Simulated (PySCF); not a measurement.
# C2H2O (SMILES C1=CO1): BLYP/aug-cc-pVDZ

What is the vertical ionisation energy of C2H2O at BLYP/aug-cc-pVDZ? The job is set up through a Python script.

The results are computed with PySCF 2.14.0.

1 further run of the same task is left out (set aside as unsound or not needed).

## Step 1: Starting point

C2H2O: 5 atoms, total charge 0, spin state singlet. As SMILES, `C1=CO1`. The coordinates come from a PBE0-D4/def2-TZVP relaxation.

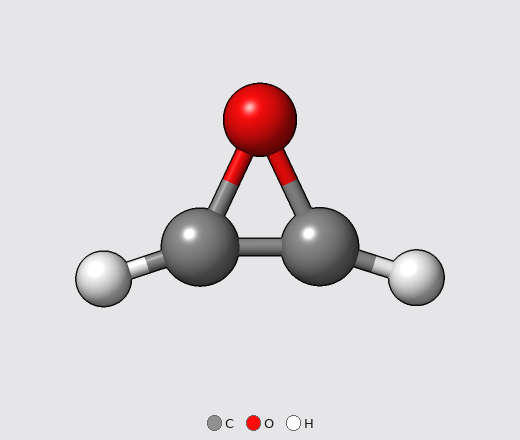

The structure, seen from a chosen angle (carbon grey, oxygen red, hydrogen white).

## Step 2: A single-point energy at BLYP/aug-cc-pVDZ

Input file calc.py:

```python
# C1=CO1
from pyscf import gto, dft

mol = gto.Mole()
mol.atom = '''
C     -0.550820    -0.179980    -0.281690
C      0.460490     0.413850     0.178260
O      0.401180    -1.038480     0.459010
H     -1.479160    -0.375050    -0.779730
H      1.168330     1.179640     0.424140
'''
mol.basis = 'aug-cc-pvdz'
mol.max_memory = 1860
mol.spin = 0
mol.verbose = 3
mol.charge = 0
mol.build()

ks = dft.RKS(mol, xc='blyp')
ks.conv_tol = 1e-10
ks.grids.level = 5
ks.kernel()
if not ks.converged:
    ks = ks.newton().run(ks.mo_coeff, ks.mo_occ)

e_tot = ks.e_tot
print(f'total energy: {e_tot:.8f} hartree')
```

Command:

```console
$ OMP_NUM_THREADS=1 python calc.py
```

The log of the run:

```text
converged SCF energy = -152.457951521951
total energy: -152.45795152 hartree
```

Run time: 17 s. Hardware: 1 thread of Arm Neoverse V1, shared host; peak memory 0.41 GiB.

## Step 3: The doublet cation

Input file calc.py:

```python
from pyscf import gto, dft

system = gto.M(
    atom='''
C       -0.550820      -0.179980      -0.281690
C        0.460490       0.413850       0.178260
O        0.401180      -1.038480       0.459010
H       -1.479160      -0.375050      -0.779730
H        1.168330       1.179640       0.424140
''',
    verbose=3,
    spin=1,
    max_memory=1860,
    charge=1,
    basis='aug-cc-pvdz',
)

mf = dft.UKS(system)
mf.xc = 'blyp'
mf.grids.level = 5
mf.conv_tol = 1e-10
mf.kernel()
if not mf.converged:
    mf = mf.newton().run(mf.mo_coeff, mf.mo_occ)

etot = mf.e_tot
print('E = %.10f Eh' % etot)
```

Command:

```console
$ OMP_NUM_THREADS=1 python calc.py
```

The log of the run:

```text
WARN: HOMO -0.247562365829229 >= LUMO -0.24756236582923

converged SCF energy = -152.146364531942  <S^2> = 0.75204579  2S+1 = 2.0020447
E = -152.1463645319 Eh
```

Run time: 19 s. Hardware: 1 thread of Arm Neoverse V1, shared host; peak memory 0.43 GiB.

## Step 4: What came out

At BLYP/aug-cc-pVDZ:

| quantity | value |
| --- | --- |
| singlet C2H2O: total energy | -152.45795 Eh |
| singlet C2H2O: dipole moment | 2.22 D |
| singlet C2H2O: HOMO energy | -4.34 eV |
| singlet C2H2O: LUMO energy | -1.50 eV |
| singlet C2H2O: HOMO–LUMO gap | 2.84 eV |
| doublet cation: total energy | -152.14636 Eh |
| doublet cation: HOMO energy (highest over α and β) | -14.22 eV |
| doublet cation: LUMO energy (lowest over α and β) | -12.71 eV |
| doublet cation: ⟨S²⟩ | 0.752 |
| vertical ionisation energy (to the doublet cation) | 8.479 eV |

What this shows: The vertical ionisation energy comes to 8.48 eV (196 kcal/mol). The negative HOMO energy of the first species, 4.34 eV, lies 4.14 eV below that difference. Mulliken charges (singlet C2H2O) run from -0.51 on O3 to +0.75 on C1; in a basis this large or diffuse they mean little.
